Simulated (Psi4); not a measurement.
## Frequency calculation of CH₂AlNS

The run: frequency calculation of CH₂AlNS (AlH2(NCS)). Method and program: CAM-B3LYP/6-31G, RKS (Psi4 1.11).

The geometry was optimised with CAM-B3LYP/6-31G.

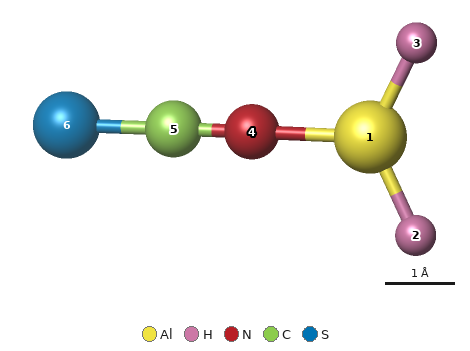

Fig. 1: The structure (ball-and-stick view, seen at a tilt; atoms are numbered from 1 in the order of the input). Sticks mark near contacts. Bond lengths as drawn: Al–H 1.58 to 1.59 Å, Al–N 1.81 Å, C–N 1.19 Å and C–S 1.63 Å.

### The input (run_ase.py)
```python
import numpy as np
from ase.calculators.psi4 import Psi4
from ase import Atoms
from ase.vibrations import Vibrations

mol = Atoms(['Al', 'H', 'H', 'N', 'C', 'S'], positions=[
    [0.672424, 1.163265, -0.002481],
    [2.252173, 1.052304, 0.047012],
    [-0.204048, 2.484960, -0.039230],
    [-0.238678, -0.403405, -0.013401],
    [-0.833854, -1.439196, -0.005224],
    [-1.645233, -2.852464, 0.010491],
])
calc = Psi4(atoms=mol, method='cam-b3lyp', basis='6-31G', memory='1600MB', num_threads=1, charge=0, multiplicity=1, label='ch2alns')
mol.calc = calc

vib = Vibrations(mol, delta=0.02)
vib.run()
vib.summary()
```

Run on 1 thread of AMD EPYC (Zen 3), 192 GiB of memory available, shared host.

Launched with:
```bash
python run_ase.py
```

### The program's output
```
gradient() will perform analytic gradient computation.

   => Loading Basis Set <=

    Name: 6-31G
    Role: ORBITAL
    Keyword: BASIS

         ---------------------------------------------------------
                                   SCF
                              RKS Reference
                        1 Threads,   1525 MiB Core
         ---------------------------------------------------------

  ==> Geometry <==

    Molecular point group: c1
    Full point group: C1

    Geometry (in Angstrom), charge = 0, multiplicity = 1:

       Center              X                  Y                   Z               Mass
    ------------   -----------------  -----------------  -----------------  -----------------
         AL           1.198370500209     2.073517928048    -0.010131926403    26.981538530000
         H            2.778119500209     1.962556928048     0.039361073597     1.007825032230
         H            0.321898500209     3.395212928048    -0.046880926403     1.007825032230
         N            0.287268500209     0.506847928048    -0.021051926403    14.003074004430
         C           -0.307907499791    -0.528943071952    -0.012874926403    12.000000000000
         S           -1.119286499791    -1.942211071952     0.022840073597    31.972071174400

  Running in c1 symmetry.

  Rotational constants: A =      4.12209  B =      0.04901  C =      0.04843 [cm^-1]
  Rotational constants: A = 123577.29407  B =   1469.13970  C =   1451.96995 [MHz]
  Nuclear repulsion =  150.885016482522190

  Charge       = 0
  Multiplicity = 1
  Electrons    = 44
  Nalpha       = 22
  Nbeta        = 22

  ==> Algorithm <==

  SCF Algorithm Type is DF.
  DIIS enabled.
  MOM disabled.
  Fractional occupation disabled.
  Guess Type is SAD.
  Energy threshold   = 1.00e-08
  Density threshold  = 1.00e-08
  Integral threshold = 1.00e-12

  ==> Primary Basis <==

  Basis Set: 6-31G
    Blend: 6-31G
    Number of shells: 28
    Number of basis functions: 48
    Number of Cartesian functions: 48
    Spherical Harmonics?: false
    Max angular momentum: 1

  ==> DFT Potential <==

   => LibXC <=

    Version 7.1.2

   => Composite Functional: CAM-B3LYP <=

    CAM-B3LYP Hyb-GGA Exchange-Correlation Functional

    Deriv               =              1
    GGA                 =           TRUE
    Meta                =          FALSE

    Exchange Hybrid     =           TRUE
    MP2 Hybrid          =          FALSE

   => Exchange Functionals <=

    0.3500         Becke 88 [omega = 0.3300]
    0.4600   Short-range recipe for B88 functional - erf [omega = 0.3300]

   => Exact (HF) Exchange <=

    0.4600            HF,LR [omega = 0.3300]
    0.1900               HF

   => Correlation Functionals <=

    0.1900   Vosko, Wilk & Nusair (VWN5)
    0.8100   Lee, Yang & Parr

   => LibXC Density Thresholds  <==

    XC_HYB_GGA_XC_CAM_B3LYP:  1.00E-14

   => Molecular Quadrature <=

    Radial Scheme          =       TREUTLER
    Pruning Scheme         =           NONE
    Nuclear Scheme         =       TREUTLER

    Blocking Scheme        =         OCTREE
    BS radius alpha        =              1
    Pruning alpha          =              1
    Radial Points          =             75
    Spherical Points       =            302
    Total Points           =         130388
    Total Blocks           =           1046
    Max Points             =            256
    Max Functions          =             46
    Weights Tolerance      =       1.00E-15

   => Loading Basis Set <=

    Name: (6-31G AUX)
    Role: JKFIT
    Keyword: DF_BASIS_SCF

  ==> Integral Setup <==

  DFHelper Memory: AOs need 0.026 GiB; user supplied 0.978 GiB.
  SCF_SUBTYPE=INCORE selected. In-core MEM_DF algorithm will be used.
  Using in-core AOs.

  ==> MemDFJK: Density-Fitted J/K Matrices <==

    J tasked:                   Yes
    K tasked:                   Yes
    wK tasked:                  Yes
    Omega:                3.300E-01
    Memory [MiB]:              1001
    Algorithm:                 Core
    Schwarz Cutoff:           1E-12
    Mask sparsity (%):       3.9062
    Fitting Condition:        1E-10

   => Auxiliary Basis Set <=

  Basis Set: (6-31G AUX)
    Blend: CC-PVDZ-JKFIT
    Number of shells: 138
    Number of basis functions: 472
    Number of Cartesian functions: 472
    Spherical Harmonics?: false
    Max angular momentum: 3

  Cached 100.0% of DFT collocation blocks in 0.140 [GiB].

  Minimum eigenvalue in the overlap matrix is 3.9624426258E-03.
  Reciprocal condition number of the overlap matrix is 9.9101731087E-04.
    Using symmetric orthogonalization.

  ==> Pre-Iterations <==

  SCF Guess: Superposition of Atomic Densities via on-the-fly atomic UHF (no occupation information).

   -------------------------
    Irrep   Nso     Nmo
   -------------------------
     A         48      48
   -------------------------
    Total      48      48
   -------------------------

  ==> Iterations <==

                           Total Energy        Delta E     RMS |[F,P]|

   @DF-RKS iter SAD:  -733.76418386561807   -7.33764e+02   0.00000e+00
   @DF-RKS iter   1:  -734.39492787717347   -6.30744e-01   1.25800e-02 ADIIS/DIIS
   @DF-RKS iter   2:  -734.13759262914425    2.57335e-01   1.98070e-02 ADIIS/DIIS
   @DF-RKS iter   3:  -734.55139005211322   -4.13797e-01   1.75960e-03 ADIIS/DIIS
   @DF-RKS iter   4:  -734.55635275113980   -4.96270e-03   6.14984e-04 ADIIS/DIIS
   @DF-RKS iter   5:  -734.55682499792340   -4.72247e-04   2.61996e-04 ADIIS/DIIS
   @DF-RKS iter   6:  -734.55692574381158   -1.00746e-04   5.78501e-05 DIIS
   @DF-RKS iter   7:  -734.55693137095318   -5.62714e-06   3.94948e-06 DIIS
   @DF-RKS iter   8:  -734.55693144766587   -7.67127e-08   8.25680e-07 DIIS
   @DF-RKS iter   9:  -734.55693145227349   -4.60761e-09   2.79594e-07 DIIS
   @DF-RKS iter  10:  -734.55693145307384   -8.00355e-10   7.43786e-08 DIIS
   @DF-RKS iter  11:  -734.55693145312284   -4.89990e-11   7.90397e-09 DIIS
  Energy and wave function converged.

  ==> Post-Iterations <==

   Electrons on quadrature grid:
      Ntotal   =   44.0000112297 ; deviation = 1.123e-05

    Orbital Energies [Eh]
    ---------------------

    Doubly Occupied:

       1A    -88.935712     2A    -56.175922     3A    -14.442553
       4A    -10.386793     5A     -8.014251     6A     -5.980727
       7A     -5.971120     8A     -5.970335     9A     -4.273913
      10A     -2.829739    11A     -2.825190    12A     -2.822940
      13A     -1.037446    14A     -0.858526    15A     -0.637566
      16A     -0.497310    17A     -0.482835    18A     -0.481162
      19A     -0.465609    20A     -0.397796    21A     -0.311458
      22A     -0.305760

    Virtual:

      23A     -0.050656    24A      0.043592    25A      0.048788
      26A      0.067855    27A      0.073991    28A      0.130082
      29A      0.133352    30A      0.151107    31A      0.215566
      32A      0.226377    33A      0.270603    34A      0.305071
      35A      0.416758    36A      0.434814    37A      0.436884
      38A      0.632300    39A      0.641644    40A      0.724262
      41A      0.850975    42A      0.884479    43A      0.925597
      44A      0.978317    45A      1.049487    46A      1.091411
      47A      1.165773    48A      1.650979

    Final Occupation by Irrep:
              A
    DOCC [    22 ]
    NA   [    22 ]
    NB   [    22 ]

  @DF-RKS Final Energy:  -734.55693145312284

   => Energetics <=

    Nuclear Repulsion Energy =            150.8850164825221896
    One-Electron Energy =               -1312.8127843907752776
    Two-Electron Energy =                 470.6354030352262612
    DFT Exchange-Correlation Energy =     -43.2645665800959804
    Empirical Dispersion Energy =           0.0000000000000000
    VV10 Nonlocal Energy =                  0.0000000000000000
    Total Energy =                       -734.5569314531228429

Computation Completed

Properties will be evaluated at   0.000000,   0.000000,   0.000000 [a0]

Properties computed using the SCF density matrix

 Multipole Moments:

 ------------------------------------------------------------------------------------
     Multipole            Electronic (a.u.)      Nuclear  (a.u.)        Total (a.u.)
 ------------------------------------------------------------------------------------

 L = 1.  Multiply by 2.5417464519 to convert [e a0] to [Debye]
 Dipole X            :         -1.0233666            1.7644090            0.7410424
 Dipole Y            :         -1.7673132            3.0469998            1.2796866
 Dipole Z            :         -0.0135547            0.0030108           -0.0105439
 Magnitude           :                                                    1.4788011

 ------------------------------------------------------------------------------------

	total time  =          3 seconds =       0.05 minutes

         ------------------------------------------------------------
                                   SCF GRAD
         ------------------------------------------------------------

  ==> Geometry <==

    Molecular point group: c1
    Full point group: C1

    Geometry (in Angstrom), charge = 0, multiplicity = 1:

       Center              X                  Y                   Z               Mass
    ------------   -----------------  -----------------  -----------------  -----------------
         AL           1.198370500209     2.073517928048    -0.010131926403    26.981538530000
         H            2.778119500209     1.962556928048     0.039361073597     1.007825032230
         H            0.321898500209     3.395212928048    -0.046880926403     1.007825032230
         N            0.287268500209     0.506847928048    -0.021051926403    14.003074004430
         C           -0.307907499791    -0.528943071952    -0.012874926403    12.000000000000
         S           -1.119286499791    -1.942211071952     0.022840073597    31.972071174400

  Nuclear repulsion =  150.885016482522190

  ==> Basis Set <==

  Basis Set: 6-31G
    Blend: 6-31G
    Number of shells: 28
    Number of basis functions: 48
    Number of Cartesian functions: 48
    Spherical Harmonics?: false
    Max angular momentum: 1

  ==> DFJKGrad: Density-Fitted SCF Gradients <==

    Gradient:                    1
    J tasked:                  Yes
    K tasked:                  Yes
    wK tasked:                 Yes
    Omega:               3.300E-01
    Integrals threads:           1
    Memory [MiB]:             1144
    Schwarz Cutoff:          1E-12
    Fitting Condition:       1E-10

   => Auxiliary Basis Set <=

  Basis Set: (6-31G AUX)
    Blend: CC-PVDZ-JKFIT
    Number of shells: 138
    Number of basis functions: 472
    Number of Cartesian functions: 472
    Spherical Harmonics?: false
    Max angular momentum: 3

  ==> DFT Potential <==

   => LibXC <=

    Version 7.1.2

   => Composite Functional: CAM-B3LYP <=

    CAM-B3LYP Hyb-GGA Exchange-Correlation Functional

    Deriv               =              1
    GGA                 =           TRUE
    Meta                =          FALSE

    Exchange Hybrid     =           TRUE
    MP2 Hybrid          =          FALSE

   => Exchange Functionals <=

    0.3500         Becke 88 [omega = 0.3300]
    0.4600   Short-range recipe for B88 functional - erf [omega = 0.3300]

   => Exact (HF) Exchange <=

    0.4600            HF,LR [omega = 0.3300]
    0.1900               HF

   => Correlation Functionals <=

    0.1900   Vosko, Wilk & Nusair (VWN5)
    0.8100   Lee, Yang & Parr

   => LibXC Density Thresholds  <==

    XC_HYB_GGA_XC_CAM_B3LYP:  1.00E-14

   => Molecular Quadrature <=

    Radial Scheme          =       TREUTLER
    Pruning Scheme         =           NONE
    Nuclear Scheme         =       TREUTLER

    Blocking Scheme        =         OCTREE
    BS radius alpha        =              1
    Pruning alpha          =              1
    Radial Points          =             75
    Spherical Points       =            302
    Total Points           =         130388
    Total Blocks           =           1046
    Max Points             =            256
    Max Functions          =             46
    Weights Tolerance      =       1.00E-15

  -Total Gradient:
     Atom            X                  Y                   Z
    ------   -----------------  -----------------  -----------------
       1        0.000410392871    -0.000252881517     0.000067128692
       2       -0.000246383305    -0.000000815297     0.000038826983
       3       -0.000142292350     0.000247017954     0.000040184149
       4       -0.000294592991    -0.000376730397     0.000454995345
       5        0.000517725324     0.000866169708    -0.001258740261
       6       -0.000249280427    -0.000490931488     0.000659464717

	total time  =          1 seconds =       0.02 minutes
```

### Standard output
```
---------------------
  #    meV     cm^-1
---------------------
  0    1.1i      8.9i
  1    0.7i      5.3i
  2    0.1i      0.5i
  3    0.1       0.5
  4    0.1       0.7
  5    2.6      21.2
  6   14.0     113.2
  7   16.0     128.8
  8   55.9     451.2
  9   57.2     461.2
 10   62.2     501.7
 11   68.4     551.5
 12   77.0     620.8
 13   91.4     737.2
 14  117.9     950.9
 15  242.3    1953.9
 16  245.3    1978.2
 17  268.9    2168.7
---------------------
Zero-point energy: 0.660 eV
```

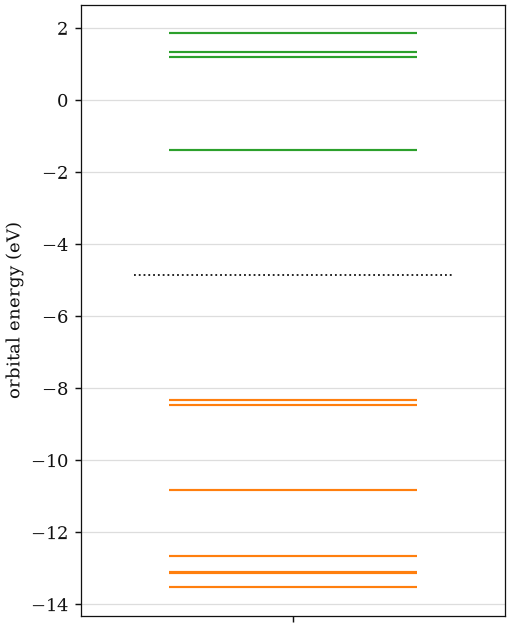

Fig. 2: Orbital energies near the frontier; the dotted line parts filled from empty levels, and levels within 0.02 eV of each other stand side by side. Highest filled −8.32 eV, lowest empty −1.38 eV, 6.94 eV apart.

### Summary

- outcome: converged
- total energy: −734.556947 hartree
- basis functions: 48
- HOMO: −8.32 eV
- LUMO: −1.38 eV
- dipole moment: 3.76 D
- wall time: 2.6 min
- peak memory: 0.99 GiB
